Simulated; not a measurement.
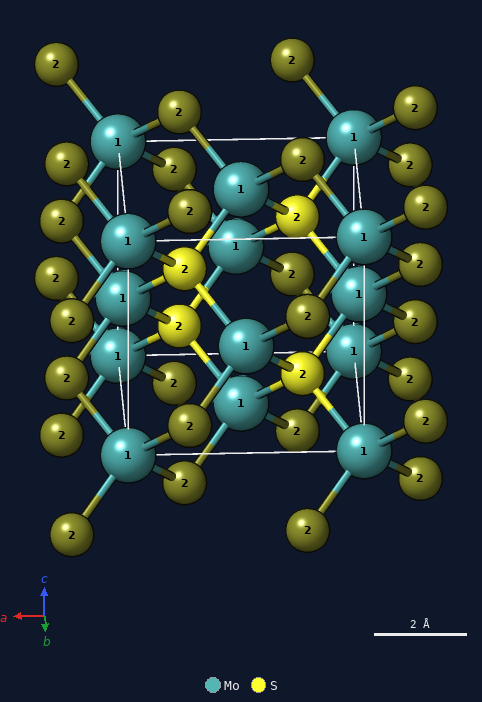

Fig. 1: The structure (ball-and-stick view of the cell 4 times as large as that of the calculation, set on its symmetry axes, seen at an oblique angle; neighbours outside the cell are drawn fainter; atoms are numbered from 1 in the order of the input). Near neighbours in the crystal (not all of them lie inside the picture): Mo has 4 S at 2.22 Å; S has 4 Mo at 2.22 Å.

**Single-point calculation, with input and output: MoS**

- system: MoS (2 atoms in the cell)
- method: DFT PBE, scalar-relativistic, plane waves, PAW, spin-polarised

The structure was built on a prototype by a generator; it need not be a known phase. Figures and captions count atoms from 1; the log counts them from 0 in places.

Input file
```yaml
crystal:
  lattice:
    - [0.0, 2.5661882583, 2.5661882583]
    - [2.5661882583, 0.0, 2.5661882583]
    - [2.5661882583, 2.5661882583, 0.0]
  atoms:
    - { symbol: Mo, position: [0.0, 0.0, 0.0], spin: 2.0 }
    - { symbol: S, position: [0.25, 0.25, 0.25] }
basis:
  ecutwfc: 420
kpoints:
  mp_grid: { grid: [6, 6, 6] }
hamiltonian:
  xc: pbe
scf:
  occupations: { method: gaussian, width: 0.1 }
  lower_state_search: "off"
output:
  forces: true
  stress: true
  eigenvalues: true
  populations: true
magnetization:
  spin_polarized: true
```

Machine: 1 thread of Intel Xeon @ 2.70GHz, 189 GiB of memory available, shared host.

Launch command:
```bash
dft run input.yaml --threads 1 --pin off --max-ram 2560MiB --backend cpu --events-out ev --progress --plain --runs-dir out
```

Log
```
Engine: dft, x86_64-unknown-linux-gnu
Pseudopotentials: kind: paw
Pseudopotential: Mo, paw, valence charge 14, recommended cutoff 420 eV (normal), Mo.paw
Pseudopotential: S, paw, valence charge 6, recommended cutoff 420 eV (normal), S.paw
Functional definition: PBE
  parameter kappa = 0.804
  parameter beta = 0.06672455060314922
  exchange = pbe_x(kappa = kappa, mu = beta*pi^2/3)
  correlation = pbe_c(beta = beta)
Crystal: 2 atoms, lattice volume = 33.798 Å³
Basis set: ecut = 420 eV, 645 PW (Γ), exchange–correlation on 50×50×50 points (8 copies of the dense FFT grid, shifted against one another)
Bands: 15, of which v1, the nominal top of the filled ones, is band 10 counted from 1 (9 counted from 0)
Symmetry: 24 space group operations
Space group: F-43m (ITA 216), of the structure as read, at distance tolerance 3.2e-5 Å
Magnetic group: BNS 216.74 (UNI 1576), of the structure as read, at distance tolerance 3.2e-5 Å
k-points: 16 of 216 (time reversal used)
Non-local potential: Mo, projectors of the file, l = 0: 3, l = 1: 2, l = 2: 2, l = 3: 1
Non-local potential: S, projectors of the file, l = 0: 2, l = 1: 2, l = 2: 2
PAW form: soft (Blöchl's): semilocal exchange-correlation on the pseudo side does not see the compensation charge
PAW one-centre angular grid: Mo, 590 points (default); XC on 64 Gauss nodes
PAW one-centre angular grid: S, 110 points (default); XC on 64 Gauss nodes
Initial density: superposition of atomic densities (chi_scale 0.1, normalization cell)
Starting moments: Σ|m| = 2 μB on 1 of 2 sites
Initial wavefunctions: pseudopotential atomic-orbital guess
Functional: x = pbe(κ = 0.804, μ = 0.2195149727645171), c = pbe(β = 0.06672455060314922)
SCF iter   1: F=—  HF=-5858.127648 eV  |F-HF|=—  |Δ(HF+E_count)|=         —  Δρ=7.96e-2 (↑7.96e-2 ↓4.28e-2)  dr2=2.52e0  dr2_m=8.30e-1  M=0.968 μB ∫|m|=1.000 μB  β_m=0.30  ethr=3.10e-3  ⟨swp⟩=5.3  Hψ=2812  notcnv=0
preconditioner: auto → Kerker (q_TF=auto, 2.500 Å⁻¹)  [metal: Δε(μ)=0.074 eV  Ē_g=10.462 eV  σ=0.100 eV  W_gap=0.38  n_scr=14 (ndim 8)  ℏωp=22.1 eV  f_vac=0.000  D(μ)=1.59/eV (n_scr^D=14)]
spin=Collinear: Kerker preconditioning applied to the charge; magnetization (m = ρ↑ − ρ↓) channel mixes plain (no charge-response kernel on spin).
SCF iter   2: F=—  HF=-5857.802276 eV  |F-HF|=—  |Δ(HF+E_count)|=   3.25e-1  Δρ=5.31e-2 (↑5.31e-2 ↓3.41e-2)  dr2=8.42e-1  dr2_m=4.49e-1  M=0.873 μB ∫|m|=0.913 μB  β_m=0.30  ethr=3.10e-3  ⟨swp⟩=2.2  Hψ=898  notcnv=0  defer=22
SCF iter   3: F=—  HF=-5857.677035 eV  |F-HF|=—  |Δ(HF+E_count)|=   1.25e-1  Δρ=3.10e-2 (↑2.62e-2 ↓3.10e-2)  dr2=6.21e-2  dr2_m=2.32e-1  M=0.813 μB ∫|m|=0.863 μB  β_m=0.30  ethr=3.10e-3  ⟨swp⟩=2.1  Hψ=763  notcnv=0  defer=22
SCF iter   4: F=—  HF=-5857.710701 eV  |F-HF|=—  |Δ(HF+E_count)|=   3.37e-2  Δρ=2.20e-2 (↑2.20e-2 ↓1.95e-2)  dr2=8.80e-3  dr2_m=1.32e-1  M=0.781 μB ∫|m|=0.822 μB  β_m=0.30  ethr=3.10e-4  ⟨swp⟩=2.2  Hψ=966  notcnv=0  defer=22
SCF iter   5: F=—  HF=-5857.731611 eV  |F-HF|=—  |Δ(HF+E_count)|=   2.09e-2  Δρ=1.62e-2 (↑1.62e-2 ↓1.61e-2)  dr2=1.28e-3  dr2_m=8.02e-2  M=0.721 μB ∫|m|=0.761 μB  β_m=0.30  ethr=4.40e-5  ⟨swp⟩=2.1  Hψ=636  notcnv=0  defer=22
SCF iter   6: F=—  HF=-5857.746805 eV  |F-HF|=—  |Δ(HF+E_count)|=   1.52e-2  Δρ=1.34e-2 (↑1.34e-2 ↓1.24e-2)  dr2=1.26e-3  dr2_m=5.12e-2  M=0.668 μB ∫|m|=0.706 μB  β_m=0.30  ethr=6.42e-6  ⟨swp⟩=2.0  Hψ=778  notcnv=0  defer=22
SCF iter   7: F=—  HF=-5857.756254 eV  |F-HF|=—  |Δ(HF+E_count)|=   9.45e-3  Δρ=1.08e-2 (↑1.05e-2 ↓1.08e-2)  dr2=1.29e-4  dr2_m=3.50e-2  M=0.609 μB ∫|m|=0.646 μB  β_m=0.30  ethr=6.31e-6  ⟨swp⟩=1.7  Hψ=585  notcnv=0  defer=22
SCF iter   8: F=—  HF=-5857.763530 eV  |F-HF|=—  |Δ(HF+E_count)|=   7.28e-3  Δρ=8.94e-3 (↑8.94e-3 ↓8.91e-3)  dr2=1.37e-5  dr2_m=2.47e-2  M=0.559 μB ∫|m|=0.594 μB  β_m=0.30  ethr=6.46e-7  ⟨swp⟩=2.0  Hψ=702  notcnv=0  defer=22
Mixer restart at iter 8: flushing history
spin-set hold released at iteration 8 (site moments contracting): the magnetisation degrees of freedom join the quasi-Newton model from the next iteration; the mixer history was flushed
SCF iter   9: F=—  HF=-5857.769124 eV  |F-HF|=—  |Δ(HF+E_count)|=   5.59e-3  Δρ=7.58e-3 (↑7.49e-3 ↓7.58e-3)  dr2=2.10e-5  dr2_m=1.76e-2  M=0.517 μB ∫|m|=0.550 μB  β_m=0.43  ethr=6.87e-8  ⟨swp⟩=3.1  Hψ=914  notcnv=0  defer=22
SCF iter  10: F=—  HF=-5857.782855 eV  |F-HF|=—  |Δ(HF+E_count)|=   1.37e-2  Δρ=2.80e-3 (↑2.80e-3 ↓2.65e-3)  dr2=4.22e-5  dr2_m=2.29e-3  M=0.395 μB ∫|m|=0.413 μB  β_m=0.75  ethr=6.87e-8  ⟨swp⟩=3.4  Hψ=1138  notcnv=0  defer=22
SCF iter  11: F=—  HF=-5857.787033 eV  |F-HF|=—  |Δ(HF+E_count)|=   4.18e-3  Δρ=1.76e-3 (↑1.67e-3 ↓1.76e-3)  dr2=1.50e-5  dr2_m=9.09e-4  M=0.289 μB ∫|m|=0.299 μB  β_m=0.88  ethr=6.87e-8  ⟨swp⟩=3.3  Hψ=1103  notcnv=0  defer=22
SCF iter  12: F=—  HF=-5857.789711 eV  |F-HF|=—  |Δ(HF+E_count)|=   2.68e-3  Δρ=8.77e-4 (↑8.77e-4 ↓8.43e-4)  dr2=5.06e-5  dr2_m=2.10e-4  M=0.159 μB ∫|m|=0.162 μB  β_m=0.94  ethr=6.87e-8  ⟨swp⟩=3.0  Hψ=1170  notcnv=0  defer=22
SCF iter  13: F=—  HF=-5857.790145 eV  |F-HF|=—  |Δ(HF+E_count)|=   4.34e-4  Δρ=5.84e-4 (↑5.03e-4 ↓5.84e-4)  dr2=1.07e-5  dr2_m=8.67e-5  M=0.109 μB ∫|m|=0.110 μB  β_m=0.97  ethr=6.87e-8  ⟨swp⟩=2.4  Hψ=988  notcnv=0  defer=20
SCF iter  14: F=—  HF=-5857.790415 eV  |F-HF|=—  |Δ(HF+E_count)|=   2.70e-4  Δρ=3.78e-4 (↑3.26e-4 ↓3.78e-4)  dr2=1.44e-6  dr2_m=3.73e-5  M=0.071 μB ∫|m|=0.073 μB  β_m=0.98  ethr=5.37e-8  ⟨swp⟩=3.3  Hψ=952  notcnv=0  defer=20
SCF iter  15: F=—  HF=-5857.790549 eV  |F-HF|=—  |Δ(HF+E_count)|=   1.34e-4  Δρ=1.95e-4 (↑1.95e-4 ↓1.62e-4)  dr2=2.55e-6  dr2_m=9.47e-6  M=0.015 μB ∫|m|=0.015 μB  β_m=0.99  ethr=7.22e-9  ⟨swp⟩=3.0  Hψ=1106  notcnv=0  defer=20
SCF iter  16: F=—  HF=-5857.790570 eV  |F-HF|=—  |Δ(HF+E_count)|=   2.11e-5  Δρ=4.90e-5 (↑4.12e-5 ↓4.90e-5)  dr2=5.89e-8  dr2_m=6.09e-7  M=0.008 μB ∫|m|=0.008 μB  β_m=1.00  ethr=5.00e-10  ⟨swp⟩=6.8  Hψ=2650  notcnv=0
iter 17 did not close the SCF: its close was put off for a magnetic moment that had not settled (scf_convergence_deferred on its scf_iter line)
SCF iter  17: F=-5857.790572 eV  HF=-5857.790572 eV  |F-HF|=2.10e-8  |Δ(HF+E_count)|=   2.18e-6  Δρ=1.52e-5 (↑1.52e-5 ↓1.21e-5)  dr2=6.82e-8  dr2_m=4.51e-8  M=0.002 μB ∫|m|=0.002 μB  β_m=1.00  ethr=2.94e-10  ⟨swp⟩=6.1  Hψ=2253  notcnv=0
iter 18 did not close the SCF: its close was put off for a magnetic moment that had not settled (scf_convergence_deferred on its scf_iter line)
SCF iter  18: F=-5857.790572 eV  HF=-5857.790572 eV  |F-HF|=8.12e-9  |Δ(HF+E_count)|=   1.31e-7  Δρ=6.20e-6 (↑6.20e-6 ↓4.67e-6)  dr2=5.27e-9  dr2_m=8.23e-9  M=0.001 μB ∫|m|=0.001 μB  β_m=1.00  ethr=2.94e-10  ⟨swp⟩=2.0  Hψ=1565  notcnv=0
iter 19 did not close the SCF: its close was put off for a magnetic moment that had not settled (scf_convergence_deferred on its scf_iter line)
SCF iter  19: F=-5857.790572 eV  HF=-5857.790572 eV  |F-HF|=1.11e-10  |Δ(HF+E_count)|=   2.34e-8  Δρ=7.03e-7 (↑7.03e-7 ↓4.88e-7)  dr2=7.03e-11  dr2_m=9.48e-11  M=-0.000 μB ∫|m|=0.000 μB  β_m=1.00  ethr=2.63e-11  ⟨swp⟩=2.2  Hψ=1585  notcnv=0
SCF iter  20: F=-5857.790572 eV  HF=-5857.790572 eV  |F-HF|=9.09e-13  |Δ(HF+E_count)|=  2.81e-10  Δρ=5.08e-8 (↑5.08e-8 ↓3.44e-8)  dr2=6.25e-13  dr2_m=3.56e-13  M=-0.000 μB ∫|m|=0.000 μB  ethr=1.00e-12  ⟨swp⟩=1.0  Hψ=1365  notcnv=0
WARN: the starting moments were not kept: the SCF closed with an absolute magnetisation of 5.3e-6 μB, where they sum to 2 μB in size (1 site). That is at most 0.1 of that sum. Measured as dr2_m measures the in/out step, that magnetisation stands 5.4e-12 eV from none, at or under the dr2_threshold of 1.0e-7 eV: it is no larger than a step whose dr2_m would equal this threshold. The system may hold no moment; this SCF shows only that its start led to no more than that. To try another start: raise the starting moments (crystal.atoms[].spin, magnetization.per_species, magnetization.initial_magnetization, or on a non-collinear deck that types none of these the spinor_matrix: blocks that start its atoms; where the total moment is fixed, keep their sum and leave initial_magnetization as it is; typed ones take the place of any that the run laid by itself, positive ones on a crystal's lanthanoids without a Hubbard term where scf.initial_density.shell_occupations: [] is typed) or, if the notice of its spin-set hold's release reads "site moments contracting" or "site moments show no strong build", lengthen the hold (scf.mixing.spin_hold: { on: { confirm: 4 } }). Each may lead to a state that holds a moment. A second SCF, from the converged charge density, with the starting moments and any scf.initial_density.shell_occupations laid on it anew, would have followed, and was not run: the deck does not ask for one (magnetization.retry_lost_moments is false, the default). To let it run, set magnetization.retry_lost_moments: true and run the deck again, where that key's refused combinations let it; where memory then withholds it, that run's warning says so.
SCF 1 converged in 20 iterations: F = -5857.790572 eV  dr2 = 6.25e-13
  greatest PAW one-centre occupation: 0.998 electrons in one spin orbital (limit 2), on the Mo atom at site 0 (counted from 0), in its partial waves of l = 0
```

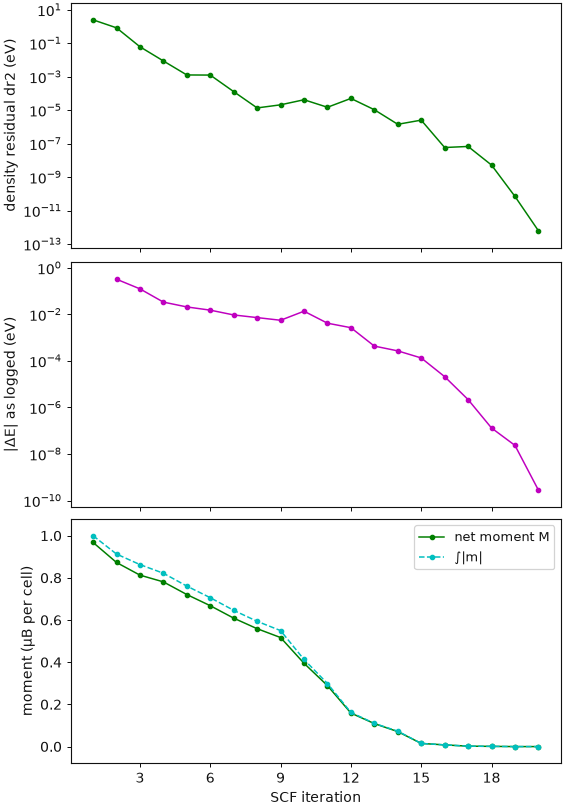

Fig. 2: Convergence of the self-consistent field: density residual dr2, size of the energy change and magnetic moment against the SCF iteration. The residual falls unevenly and jumps up by a factor of two or more 2 times on the way down. The net moment goes from 1.0 to 0.0 μB per cell, and ∫|m| falls to zero.

```
SCF converged after 20 iterations
Magnetization: -0.0000 μB (10.0000 up, 10.0000 down)
Absolute magnetization: 0.0000 μB (∫|ρ↑−ρ↓|, with the PAW one-centre terms)
Spin contamination: 0.0000 ħ² per cell (⟨S²⟩ above its minimum at these occupations)
Per-site moments (μB) at R_I (Å): [(-2.7386423565787774e-6, 0.9167334918147213), (-3.0461287168277215e-7, 0.9167334918147213)]
Free energy (F): -5857.790572 eV
Harris-Foulkes:  -5857.790572 eV  (|F-HF|=9.09e-13)
Internal energy: -5857.774101 eV  (E = F + TS)
E sigma→0 (E₀):  -5857.782337 eV
Entropy (-TS):   -0.016471 eV (-8.236 meV/atom)
Fermi energy:    14.110189 eV
--- Per-component energies (eV) ---
  E_band       = -116.830576
  E_kinetic    = 560.171618
  E_local      = -1268.522237  (includes V_loc(G=0)·N_el)
  E_nonlocal   = 173.799783
  E_hartree    = 444.390371
  E_xc         = -283.173704
  E_vxc        = -320.002427  (∫ρ·V_xc dr)
  E_paw        = -3803.276705  (= ΣΔE_a)
  E_vpaw       = -151.058104  (= ΣTr[D̂ρ^β])
  E_aug_tail   = 0.000051  (compensation charges beyond the density's cutoff)
  E_ewald      = -1681.163278
  E_smearing   = -0.016471  (= −TS)
  E_closure    = 0.000000  (closes the sum)
  Σ components = -5857.790572   (vs F -5857.790572, Δ=0.00e0)
--- Forces (eV/Å), atoms counted from 1 ---
  atom   1  Mo     0.00000000    -0.00000000     0.00000000
  atom   2  S      0.00000000     0.00000000     0.00000000
  max |Σ_I F_I| component: 2.78e-16 eV/Å
--- Stress (GPa, compression-positive) ---
       20.864961       0.000000       0.000000
       -0.000000      20.864961      -0.000000
        0.000000      -0.000000      20.864961
  P = ⅓ Tr σ = 20.8650 GPa (208.650 kbar)
--- Band table (eV; the first three rows and the last of 32) ---
  k-point 0 ↑: bands = ["-46.5939", "-20.7899", "-20.7899", "-20.7899", "-1.3746", "7.9557", "7.9557", "7.9557", "13.2602", "13.2602", "16.0202", "19.1599", "19.1599", "19.1599", "23.2505"]
  k-point 1 ↑: bands = ["-46.5909", "-20.8360", "-20.7963", "-20.7963", "-1.1224", "7.7130", "8.1201", "8.1201", "13.1384", "13.1384", "16.7940", "18.4702", "19.1786", "19.1786", "21.6864"]
  k-point 2 ↑: bands = ["-46.5849", "-20.9266", "-20.8089", "-20.8089", "-0.6202", "7.5762", "8.3964", "8.3964", "13.3454", "13.3454", "15.3829", "17.9935", "17.9935", "18.9432", "21.4534"]
  k-point 15 ↓: bands = ["-46.5779", "-20.9507", "-20.8740", "-20.8531", "-0.0406", "7.3446", "8.9471", "9.7150", "11.7637", "13.2128", "14.6533", "15.6029", "16.9683", "22.1321", "23.3435"]
--- Löwdin populations: 2 sites ---
  site symbol       q [e]    m [muB]
     0     Mo     14.0531    -0.0000
     1      S      5.7281    -0.0000
  spilling = 0.010941 (of n_electrons = 20.000000)
```

File populations.tsv
```
# site	symbol	l	j	q_up	q_dn
# orbitals = lowdin
# n_electrons = 20.000000
# spilling = 0.010941
0	Mo	0_4S	-	0.982261	0.982261
0	Mo	0_5S	-	0.238058	0.238058
0	Mo	1_4P	-	2.986945	2.986945
0	Mo	2_4D	-	2.819286	2.819291
1	S	0_3S	-	0.766184	0.766185
1	S	1_3P	-	2.097851	2.097852
```

Key numbers

```csv
quantity,value
outcome,converged
space group (tolerance 0.01 Å),F-43m (216)
electrons treated,20
free energy,−5857.7906 eV
Fermi energy,14.110 eV
gap on the k-point mesh,none (metallic)
net moment of the cell,0.00 μB
integrated absolute moment,0.00 μB
pressure,20.86 GPa
largest force (length of the vector),under 0.001 eV/Å
wall time,6.2 s
peak memory,0.31 GiB
```

Remarks

The program warns: some starting moments were not kept. The cell is under a pressure of 21 GPa at this level, so it is not at its equilibrium volume.
